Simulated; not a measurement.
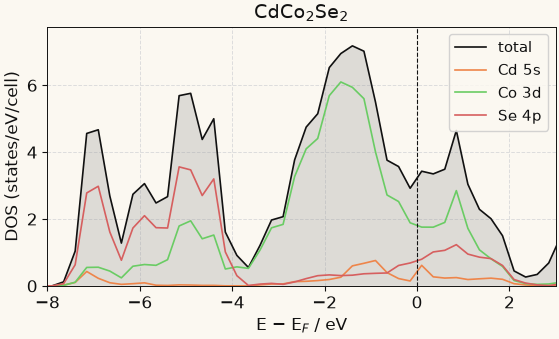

Density of states. Energies are counted from the Fermi level. The partial curves are projected on Löwdin-orthogonalised atomic shells.

Structure: CdCo$_{2}$Se$_{2}$, space group P1 (No. 1), 5 atoms in the cell, a cell with substituted atoms.

DFT with r2SCAN, PAW plane waves, spin-orbit coupling, 5×5×3 k mesh.

Question: Metal or insulator, and how many states lie at the Fermi level?

Answer: It is a metal. The density of states at the Fermi level is about 3.2 per eV and cell (mean within 0.25 eV), or 0.64 per atom.

Question: What carries the states at the Fermi level?

Answer: By projected weight, the states within 0.3 eV of the Fermi level are Co 3d (60 %), Se 4p (25 %) and Cd 5s (15 %).

Question: Where is the centre of the Co 3d band?

Answer: Over the range shown, the centre of the Co 3d weight lies 1.8 eV below the Fermi level, and about 80 % of the shell is filled.

The run is magnetic, with a net spin moment of 1.1 μB a cell, so time reversal doesn't pair the spinor levels. The structure was built from a prototype or by substitution, so it need not be a known phase. The atoms aren't at rest in this cell (largest force 1.5 eV/Å), so the relaxed material can differ. The cell is at 10 GPa in this functional.

The run behind this (5 atoms in its input) took 2.6 min of wall time on 2 threads (processor not recorded). The program was a development build.
